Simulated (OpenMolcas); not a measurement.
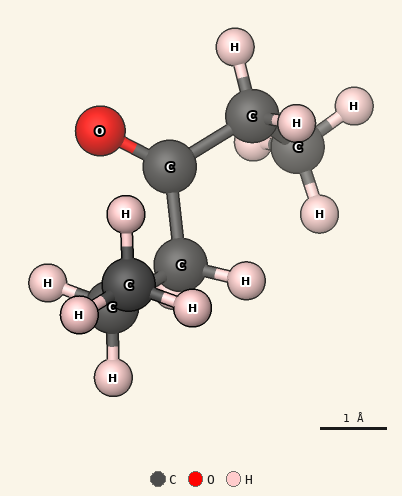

**Figure 1.** The structure (ball-and-stick view, seen at a tilt).

Run report: C₆H₁₂O, single-point calculation (part 1 of 2)

The run: single-point calculation of C₆H₁₂O (3-hexanone), SMILES CCCC(=O)CC. Method and program: HF/ANO-RCC-MB, RHF, DKH2 (OpenMolcas 26.06).

The geometry comes from this level: GFN2-xTB.

Input file:
```
&GATEWAY
  Coord
  19
  angstrom
  C       -0.812050      -2.393370       0.594970
  C        0.532940      -1.911160       0.065840
  C        0.664850      -0.392390       0.178500
  C       -0.226290       0.335030      -0.807790
  O       -0.568850      -0.149380      -1.856700
  C       -0.656960       1.727490      -0.391000
  C        0.520490       2.644300      -0.066050
  H       -1.622990      -1.944550       0.026330
  H       -0.889980      -3.474130       0.506630
  H       -0.932480      -2.124950       1.643250
  H        1.340360      -2.386940       0.626330
  H        0.631180      -2.193180      -0.983420
  H        1.692060      -0.097560      -0.055360
  H        0.444160      -0.063500       1.195020
  H       -1.299020       1.630210       0.488360
  H       -1.249190       2.157040      -1.201100
  H        0.156970       3.640860       0.173000
  H        1.087280       2.275600       0.784640
  H        1.187540       2.720590      -0.921450
  Basis=ANO-RCC-MB
  Group=NoSym

&SEWARD

&SCF
  PrOrbitals=1 1
```

Run on 1 thread of Arm Neoverse V1, 24 GiB of memory available, shared host.

Command:
```bash
export MOLCAS_MEM=1860
pymolcas step1.input > step1.log
```

Log:
```
--- Start Module: gateway ---

                                              &GATEWAY

                       available to each process: 1.9 GB of memory, 1 thread

++    Symmetry information:
      ---------------------

                    Character Table for C1

                             E
                    a        1  x, y, xy, Rz, z, xz, Ry, yz, Rx, I
--

++    Basis set information:
      ----------------------

      Basis set label: C.ANO-RCC...2S1P.

      Electronic valence basis set:
      ------------------
      Associated Effective Charge   6.000000 au
      Associated Actual Charge      6.000000 au
      Nuclear Model: Point charge

      Shell  nPrim  nBasis  Cartesian Spherical Contaminant
         s      14       2        X
         p       9       1        X

      Basis set label: O.ANO-RCC...2S1P.

      Electronic valence basis set:
      ------------------
      Associated Effective Charge   8.000000 au
      Associated Actual Charge      8.000000 au
      Nuclear Model: Point charge

      Shell  nPrim  nBasis  Cartesian Spherical Contaminant
         s      14       2        X
         p       9       1        X

      Basis set label: C.ANO-RCC...2S1P.

      Electronic valence basis set:
      ------------------
      Associated Effective Charge   6.000000 au
      Associated Actual Charge      6.000000 au
      Nuclear Model: Point charge

      Shell  nPrim  nBasis  Cartesian Spherical Contaminant
         s      14       2        X
         p       9       1        X

      Basis set label: H.ANO-RCC...1S.

      Electronic valence basis set:
      ------------------
      Associated Effective Charge   1.000000 au
      Associated Actual Charge      1.000000 au
      Nuclear Model: Point charge

      Shell  nPrim  nBasis  Cartesian Spherical Contaminant
         s       8       1        X
--

++    Molecular structure info:
      -------------------------

                    ************************************************
                    **** Cartesian Coordinates / bohr, angstrom ****
                    ************************************************

     Center  Label                x              y              z                     x              y              z
        1      C1              -1.534552      -4.522814       1.124330             -0.812050      -2.393370       0.594970
        2      C2               1.007111      -3.611569       0.124420              0.532940      -1.911160       0.065840
        3      C3               1.256384      -0.741510       0.337316              0.664850      -0.392390       0.178500
        4      C4              -0.427626       0.633115      -1.526502             -0.226290       0.335030      -0.807790
        5      O5              -1.074971      -0.282287      -3.508654             -0.568850      -0.149380      -1.856700
        6      C6              -1.241474       3.264483      -0.738883             -0.656960       1.727490      -0.391000
        7      C7               0.983584       4.997003      -0.124816              0.520490       2.644300      -0.066050
        8      H8              -3.067007      -3.674667       0.049756             -1.622990      -1.944550       0.026330
        9      H9              -1.681818      -6.565154       0.957392             -0.889980      -3.474130       0.506630
       10      H10             -1.762132      -4.015574       3.105292             -0.932480      -2.124950       1.643250
       11      H11              2.532913      -4.510663       1.183592              1.340360      -2.386940       0.626330
       12      H12              1.192757      -4.144510      -1.858394              0.631180      -2.193180      -0.983420
       13      H13              3.197530      -0.184362      -0.104615              1.692060      -0.097560      -0.055360
       14      H14              0.839341      -0.119998       2.258261              0.444160      -0.063500       1.195020
       15      H15             -2.454792       3.080650       0.922867             -1.299020       1.630210       0.488360
       16      H16             -2.360627       4.076215      -2.269750             -1.249190       2.157040      -1.201100
       17      H17              0.296630       6.880228       0.326923              0.156970       3.640860       0.173000
       18      H18              2.054661       4.300261       1.482755              1.087280       2.275600       0.784640
       19      H19              2.244125       5.141170      -1.741288              1.187540       2.720590      -0.921450

                    *************************************************
                    **** InterNuclear Distances / bohr, angstrom ****
                    *************************************************

     Atom centers         bohr        angstrom
   18 H18       7 C7      2.053519        1.086676
    9 H9        1 C1      2.054437        1.087161
    8 H8        1 C1      2.054867        1.087389
   17 H17       7 C7
   19 H19       7 C7      2.054928        1.087421
   10 H10       1 C1      2.057498        1.088781
   12 H12       2 C2      2.061563        1.090932
   14 H14       3 C3      2.061609        1.090956
   16 H16       6 C6      2.062757        1.091564
   11 H11       2 C2      2.063563        1.091990
   15 H15       6 C6      2.065755        1.093151
   13 H13       3 C3      2.067308        1.093972
    5 O5        4 C4      2.277267        1.205078
    4 C4        3 C3      2.863442        1.515268
    6 C6        4 C4      2.864750        1.515960
    2 C2        1 C1      2.879277        1.523648
    7 C7        6 C6      2.886102        1.527260
    3 C3        2 C2      2.888720        1.528645
   18 H18      17 H17     3.329092        1.761680
   19 H19      17 H17     3.330849        1.762609
    9 H9        8 H8      3.331286        1.762841
   10 H10       9 H9      3.334710        1.764652
   19 H19      18 H18     3.337286        1.766016
   14 H14      13 H13     3.338919        1.766880
   10 H10       8 H8      3.339942        1.767421
   12 H12      11 H11     3.344214        1.769682
   16 H16      15 H15     3.345567        1.770398
   13 H13       4 C4      3.978918        2.105553
   15 H15       4 C4      4.012386        2.123263
   16 H16       4 C4      4.017941        2.126203
   12 H12       3 C3      4.050383        2.143370
   12 H12       1 C1      4.059308        2.148093
   14 H14       4 C4      4.061627        2.149320
   11 H11       1 C1      4.067915        2.152648
   11 H11       3 C3      4.068443        2.152927
   17 H17       6 C6      4.071280        2.154429
   15 H15       7 C7      4.073386        2.155543
   13 H13       2 C2      4.073836        2.155781
    8 H8        2 C2      4.075290        2.156551
   16 H16       7 C7      4.078276        2.158131
    9 H9        2 C2      4.080178        2.159137
   19 H19       6 C6      4.083647        2.160973
   10 H10       2 C2      4.088707        2.163651
   14 H14       2 C2      4.095424        2.167205
   18 H18       6 C6      4.107678        2.173690
    6 C6        5 O5      4.503214        2.382998
    5 O5        3 C3      4.520795        2.392302
   13 H13      11 H11     4.562683        2.414468
   18 H18      14 H14     4.649419        2.460367
   17 H17      16 H16     4.654698        2.463160
   12 H12       8 H8      4.691203        2.482477
   11 H11       9 H9      4.694259        2.484095
   12 H12       9 H9      4.695888        2.484957
   18 H18      15 H15     4.704901        2.489726
   16 H16       5 O5      4.710025        2.492438
   17 H17      15 H15     4.728876        2.502413
   11 H11      10 H10     4.731327        2.503711
   19 H19      16 H16     4.755749        2.516634
   14 H14      10 H10     4.760319        2.519052
    3 C3        1 C1      4.765184        2.521627
   13 H13      12 H12     4.772591        2.525546
   12 H12       5 O5      4.773124        2.525828
    4 C4        2 C2      4.775076        2.526862
   15 H15      14 H14     4.783172        2.531146
    7 C7        4 C4      4.795806        2.537831
   14 H14      11 H11     4.827115        2.554399
    6 C6        3 C3      4.842053        2.562304
   18 H18      13 H13     4.892620        2.589063
   14 H14       6 C6      4.976683        2.633547
   12 H12       4 C4      5.055837        2.675434
   14 H14       1 C1      5.128933        2.714115
   18 H18       3 C3      5.231513        2.768397
    8 H8        3 C3      5.232381        2.768857
   10 H10       3 C3      5.243341        2.774657
   19 H19       4 C4      5.244707        2.775379
    8 H8        4 C4      5.292249        2.800538
    8 H8        5 O5      5.304596        2.807071
    5 O5        2 C2      5.349617        2.830896
   18 H18       4 C4      5.354002        2.833216
   15 H15       3 C3      5.359534        2.836143
   13 H13       5 O5      5.463638        2.891232
   13 H13       7 C7      5.634581        2.981692
   14 H14       7 C7      5.646552        2.988027
   19 H19      13 H13     5.652342        2.991090
   13 H13       6 C6      5.656994        2.993553
--

            Nuclear Potential Energy            312.37033551 au

--- Stop Module: gateway /rc=_RC_ALL_IS_WELL_ ---

--- Start Module: seward ---

                                              &SEWARD

                       available to each process: 1.9 GB of memory, 1 thread

               SEWARD will generate:
                  Multipole Moment integrals up to order  2
                  Kinetic Energy integrals
                  Nuclear Attraction integrals (point charge)
                  One-Electron Hamiltonian integrals
                  Velocity integrals
                  Relativistic Douglas-Kroll-Hess integrals:
                    - Parametrization         : EXP
                    - DKH order of Hamiltonian: 2
                    - DKH order of Properties : 0
                         - multipole moment operators
                         - electric potential operators
                         - contact operators
                  Orbital angular momentum around ( -0.1562  -0.0402  -0.6137 )
                  Velocity quadrupole around ( -0.1562  -0.0402  -0.6137 )
                  Atomic mean-field integrals
                  Two-Electron Repulsion integrals

                   Integrals are discarded if absolute value <: 1.00E-14
                   Integral cutoff threshold is set to       <: 1.00E-16

            Nuclear Potential Energy            312.37033551 au

      Basis set specifications :
      Symmetry species         a
      Basis functions           47

--- Stop Module: seward /rc=_RC_ALL_IS_WELL_ ---
--- Module seward spent 8 seconds ---

--- Start Module: scf ---

                                                &SCF

                       available to each process: 1.9 GB of memory, 1 thread

++    Input section:
      --------------

      Header of the integral files:
```

Time and hardware: the OpenMolcas run behind this (19 atoms in its input) took 11 s of wall time on one thread of Arm Neoverse V1. The machine was shared, so the time is rough.
